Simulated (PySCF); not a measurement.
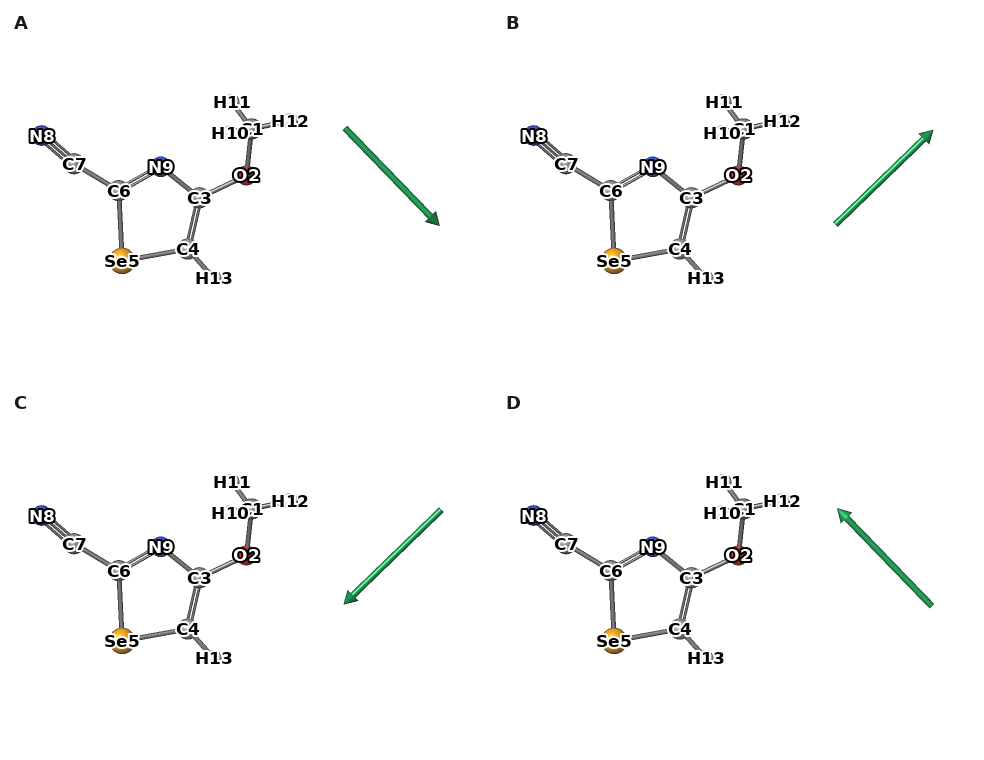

The same molecule four times, each with an arrow. Geometry: a frame of a GFN2-xTB molecular-dynamics simulation, not a minimum. Method: PBE0/pcSseg-1, gas phase (PySCF 2.14.0).

### Which arrow points along the dipole moment, from the negative to the positive end?

A. The dipole moment is 4.00 D; it points from the side of N8 to the side of H13 (the outermost atoms at the two ends).

Time and hardware: the PBE0/pcSseg-1 NMR shielding run behind this (13 atoms in its input) took 77 s of wall time on one thread (processor not recorded).
